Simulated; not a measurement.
Run report: Ir, single-point calculation

Ir (7 atoms in the cell), computed with DFT PBE, scalar-relativistic, plane waves, PAW, no spin polarisation.

The structure was built on a prototype by a generator; it need not be a known phase. It belongs to a series of runs on one base structure; here: stacking ABCBCAC, relaxed, on a denser mesh. Figures and captions count atoms from 1; the log counts them from 0 in places.

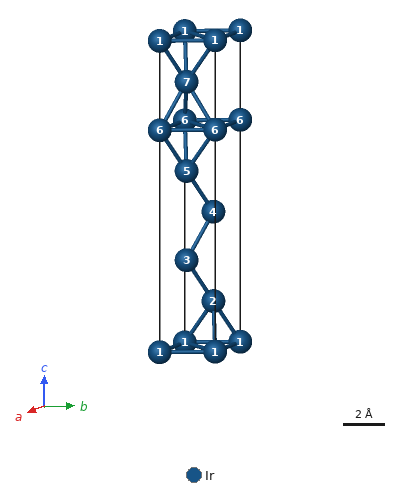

The structure as given in the input (ball-and-stick view of the cell of the calculation, seen slightly off an axis; atoms are numbered from 1 in the order of the input). Near neighbours in the crystal (not all of them lie inside the picture): Ir has 12 Ir at 2.73 to 2.76 Å.

Input:
```yaml
crystal:
  lattice:
    - [2.7387633807, 0.0, 0.0]
    - [-1.3693816904, 2.3718386626, 0.0]
    - [0.0, 0.0, 15.6582674281]
  atoms:
    - { symbol: Ir, position: [0.0, 0.0, 0.0005175123] }
    - { symbol: Ir, position: [0.3333333333, 0.6666666667, 0.1423396306] }
    - { symbol: Ir, position: [0.6666666667, 0.3333333333, 0.2849657359] }
    - { symbol: Ir, position: [0.3333333333, 0.6666666667, 0.429548241] }
    - { symbol: Ir, position: [0.6666666667, 0.3333333333, 0.5714285714] }
    - { symbol: Ir, position: [0.0, 0.0, 0.7133089019] }
    - { symbol: Ir, position: [0.6666666667, 0.3333333333, 0.857891407] }
basis:
  ecutwfc: 420
kpoints:
  mp_grid: { grid: [30, 30, 6] }
hamiltonian:
  xc: pbe
scf:
  occupations: { method: gaussian, width: 0.1 }
output:
  forces: true
  stress: true
  eigenvalues: true
```

Machine: 1 thread of AMD EPYC (Zen 3), 189 GiB of memory available, shared host.

Launched with:
```bash
dft run input.yaml --threads 1 --pin off --max-ram 2560MiB --backend cpu --events-out ev --progress --plain --runs-dir out
```

Log:
```
Engine: dft, x86_64-unknown-linux-gnu
Pseudopotentials: kind: paw
Pseudopotential: Ir, paw, valence charge 17, recommended cutoff 420 eV (normal), Ir.paw
Functional definition: PBE
  parameter kappa = 0.804
  parameter beta = 0.06672455060314922
  exchange = pbe_x(kappa = kappa, mu = beta*pi^2/3)
  correlation = pbe_c(beta = beta)
Crystal: 7 atoms, lattice volume = 101.715 Å³
Basis set: ecut = 420 eV, 1991 PW (Γ), exchange–correlation on 40×40×216 points (8 copies of the dense FFT grid, shifted against one another)
Bands: 72, of which v1, the nominal top of the filled ones, is band 60 counted from 1 (59 counted from 0)
Symmetry: 12 space group operations
Space group: P-3m1 (ITA 164), of the structure as read, at distance tolerance 4.7e-5 Å
k-points: 514 of 5400
Non-local potential: Ir, projectors of the file, l = 0: 3, l = 1: 2, l = 2: 2, l = 3: 1
PAW form: soft (Blöchl's): semilocal exchange-correlation on the pseudo side does not see the compensation charge
PAW one-centre angular grid: Ir, 590 points (default); XC on 64 Gauss nodes
Initial density: superposition of atomic densities (neutral atoms: chi_scale 0, normalization atom), corrected by the library's trained network
Initial wavefunctions: pseudopotential atomic-orbital guess
Functional: x = pbe(κ = 0.804, μ = 0.2195149727645171), c = pbe(β = 0.06672455060314922)
SCF iter   1: F=—  HF=-83546.890325 eV  |F-HF|=—  |Δ(HF+E_count)|=         —  Δρ=8.34e-3  dr2=2.10e-1  ethr=1.77e-3  ⟨swp⟩=5.5  Hψ=118882  notcnv=0  defer=248
preconditioner: auto → Kerker (q_TF=auto, 2.801 Å⁻¹)  [metal: Δε(μ)=0.000 eV  Ē_g=7.065 eV  σ=0.100 eV  W_gap=0.00  n_scr=42 (ndim 8)  ℏωp=29.2 eV  f_vac=0.000  D(μ)=7.35/eV (n_scr^D=96)]
SCF iter   2: F=—  HF=-83546.896839 eV  |F-HF|=—  |Δ(HF+E_count)|=   6.51e-3  Δρ=4.62e-3  dr2=7.89e-2  ethr=1.77e-4  ⟨swp⟩=1.0  Hψ=42662  notcnv=0  defer=252
SCF iter   3: F=—  HF=-83546.898503 eV  |F-HF|=—  |Δ(HF+E_count)|=   1.66e-3  Δρ=5.62e-4  dr2=3.30e-3  ethr=6.63e-5  ⟨swp⟩=1.0  Hψ=34942  notcnv=0  defer=252
SCF iter   4: F=—  HF=-83546.898343 eV  |F-HF|=—  |Δ(HF+E_count)|=   1.61e-4  Δρ=1.70e-4  dr2=2.68e-4  ethr=2.77e-6  ⟨swp⟩=1.1  Hψ=35009  notcnv=0  defer=252
SCF iter   5: F=—  HF=-83546.898336 eV  |F-HF|=—  |Δ(HF+E_count)|=   6.80e-6  Δρ=5.43e-5  dr2=9.83e-6  ethr=2.25e-7  ⟨swp⟩=1.1  Hψ=35038  notcnv=0  defer=252
SCF iter   6: F=—  HF=-83546.898324 eV  |F-HF|=—  |Δ(HF+E_count)|=   1.23e-5  Δρ=9.73e-6  dr2=3.23e-7  ethr=8.26e-9  ⟨swp⟩=2.0  Hψ=39768  notcnv=0  defer=252
SCF iter   7: F=-83546.898324 eV  HF=-83546.898324 eV  |F-HF|=3.19e-8  |Δ(HF+E_count)|=   2.12e-8  Δρ=2.07e-6  dr2=3.47e-8  ethr=8.40e-11  ⟨swp⟩=8.2  Hψ=129829  notcnv=0
SCF 1 converged in 7 iterations: F = -83546.898324 eV  dr2 = 3.47e-8
  greatest PAW one-centre occupation: 1.000 electrons in one spin orbital (limit 2), on the Ir atom at site 4 (counted from 0), in its partial waves of l = 0
SCF converged after 7 iterations
Free energy (F): -83546.898324 eV
Harris-Foulkes:  -83546.898324 eV  (|F-HF|=3.19e-8)
Internal energy: -83546.861236 eV  (E = F + TS)
E sigma→0 (E₀):  -83546.879780 eV
Entropy (-TS):   -0.037088 eV (-5.298 meV/atom)
Fermi energy:    24.998902 eV
--- Per-component energies (eV) ---
  E_band       = -663.527091
  E_kinetic    = 4356.870760
  E_local      = -7664.751179  (includes V_loc(G=0)·N_el)
  E_nonlocal   = 507.654080
  E_hartree    = 2929.062119
  E_xc         = -1874.605537
  E_vxc        = -2099.113536  (∫ρ·V_xc dr)
  E_paw        = -64563.278802  (= ΣΔE_a)
  E_vpaw       = -1622.311988  (= ΣTr[D̂ρ^β])
  E_aug_tail   = 0.000380  (compensation charges beyond the density's cutoff)
  E_ewald      = -17237.813056
  E_smearing   = -0.037088  (= −TS)
  E_closure    = -0.000000  (closes the sum)
  Σ components = -83546.898324   (vs F -83546.898324, Δ=0.00e0)
--- Forces (eV/Å), atoms counted from 1 ---
  atom   1  Ir    -0.00000000    -0.00000000    -0.00029559
  atom   2  Ir     0.00000000     0.00000000     0.00029559
  atom   3  Ir    -0.00000000    -0.00000000    -0.00621871
  atom   4  Ir     0.00000000     0.00000000    -0.01352072
  atom   5  Ir     0.00000000     0.00000000     0.00000000
  atom   6  Ir    -0.00000000    -0.00000000     0.01352072
  atom   7  Ir     0.00000000     0.00000000     0.00621871
  max |Σ_I F_I| component: 1.97e-17 eV/Å
--- Stress (GPa, compression-positive) ---
        0.030083       0.000000      -0.000000
        0.000000       0.030083      -0.000000
       -0.000000      -0.000000       0.030464
  P = ⅓ Tr σ = 0.0302 GPa (0.302 kbar)
--- Band table (eV; the first three rows and the last of 514) ---
  k-point 0: bands = ["-67.8549", "-67.8173", "-67.7930", "-67.7820", "-67.7804", "-67.7487", "-67.7470", "-25.0297", "-25.0125", "-24.7769", "-24.7594", "-24.4844", "-24.4479", "-24.4455", "-24.4455", "-24.4184", "-24.4184", "-24.3865", "-24.3865", "-24.3849", "-24.3849", "-24.3531", "-24.3531", "-24.3356", "-24.3356", "-24.3259", "-24.3217", "-24.3217", "14.1270", "14.9412", "15.0047", "16.6656", "16.6724", "17.1347", "17.1500", "20.8332", "20.9064", "20.9738", "20.9979", "21.1741", "21.1741", "21.2172", "21.2172", "21.2239", "21.2651", "21.2651", "21.4452", "21.4452", "21.4789", "21.4789", "21.6922", "21.6922", "21.7931", "21.7931", "23.3029", "23.3029", "23.4353", "23.4353", "23.4591", "23.4762", "23.8810", "23.8810", "24.5417", "24.5417", "24.6848", "24.6848", "25.4391", "25.4391", "25.5433", "25.5433", "32.9464", "33.0133"]
  k-point 1: bands = ["-67.8549", "-67.8173", "-67.7927", "-67.7835", "-67.7791", "-67.7489", "-67.7468", "-25.0404", "-24.9963", "-24.8164", "-24.7165", "-24.5148", "-24.4456", "-24.4456", "-24.4224", "-24.4179", "-24.4179", "-24.3914", "-24.3914", "-24.3794", "-24.3794", "-24.3551", "-24.3551", "-24.3344", "-24.3344", "-24.3300", "-24.3220", "-24.3220", "14.1518", "14.7243", "15.2519", "16.4325", "16.8537", "17.1309", "17.1470", "20.7776", "20.8200", "20.9651", "21.1786", "21.1786", "21.2001", "21.2001", "21.2109", "21.2472", "21.2934", "21.2934", "21.4065", "21.4065", "21.5007", "21.5007", "21.6860", "21.6860", "21.8022", "21.8022", "22.9919", "23.2803", "23.2803", "23.4478", "23.4478", "23.8749", "23.9156", "23.9156", "24.4417", "24.4417", "24.7735", "24.7735", "25.3999", "25.3999", "25.5675", "25.5675", "32.4060", "33.6866"]
  k-point 2: bands = ["-67.8549", "-67.8173", "-67.7919", "-67.7854", "-67.7779", "-67.7492", "-67.7465", "-25.0504", "-24.9721", "-24.8559", "-24.6645", "-24.5617", "-24.4457", "-24.4457", "-24.4169", "-24.4169", "-24.3955", "-24.3955", "-24.3902", "-24.3729", "-24.3729", "-24.3597", "-24.3597", "-24.3419", "-24.3322", "-24.3322", "-24.3229", "-24.3229", "14.2258", "14.5155", "15.5488", "16.1559", "16.9839", "17.1134", "17.1416", "20.7091", "20.7432", "21.0449", "21.1716", "21.1716", "21.1765", "21.2044", "21.2044", "21.3183", "21.3183", "21.3825", "21.3825", "21.4915", "21.4915", "21.5956", "21.6884", "21.6884", "21.8143", "21.8143", "22.4974", "23.2452", "23.2452", "23.4631", "23.4631", "24.0089", "24.0089", "24.1556", "24.2920", "24.2920", "24.8826", "24.8826", "25.3340", "25.3340", "25.5970", "25.5970", "32.0261", "34.4676"]
  k-point 513: bands = ["-67.8047", "-67.7543", "-67.7543", "-67.7380", "-67.7380", "-67.7143", "-67.7143", "-24.9059", "-24.8893", "-24.8893", "-24.8685", "-24.8685", "-24.8435", "-24.8160", "-24.7836", "-24.7836", "-24.7657", "-24.7657", "-24.7309", "-24.6802", "-24.6802", "-24.6022", "-24.5587", "-24.5587", "-24.4914", "-24.4914", "-24.4791", "-24.4767", "18.7098", "18.7098", "18.9163", "19.0539", "19.1411", "19.1411", "19.2816", "19.2816", "19.4224", "19.7160", "19.7630", "19.7630", "20.1266", "20.1266", "20.9131", "21.0108", "21.0114", "21.0114", "21.0256", "21.0256", "21.1386", "22.6264", "22.6264", "23.0525", "23.0525", "23.3126", "24.1568", "24.1568", "25.1066", "25.1567", "25.3171", "25.3171", "25.3545", "25.3545", "25.4736", "29.7708", "29.9458", "29.9458", "30.0069", "30.5940", "30.5940", "31.9095", "32.0769", "32.5524"]
```

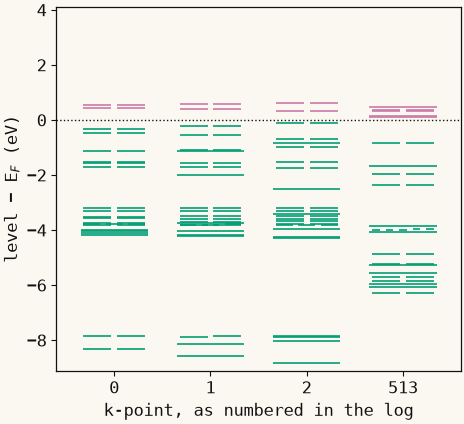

Kohn–Sham levels near the Fermi level (dotted) at the few k-points that the log prints; levels within 0.02 eV of each other stand side by side. The system is metallic on the full mesh.

Summary:

| quantity | value |
| --- | --- |
| outcome | converged |
| space group (tolerance 0.01 Å) | P-3m1 (164) |
| electrons treated | 119 |
| free energy | −83546.8983 eV |
| Fermi energy | 24.999 eV |
| gap on the k-point mesh | none (metallic) |
| pressure | 0.03 GPa |
| largest force (length of the vector) | 0.014 eV/Å |
| wall time | 4.7 min |
| peak memory | 2.2 GiB |

Notes:

Spin–orbit coupling is left out, which matters for Ir.
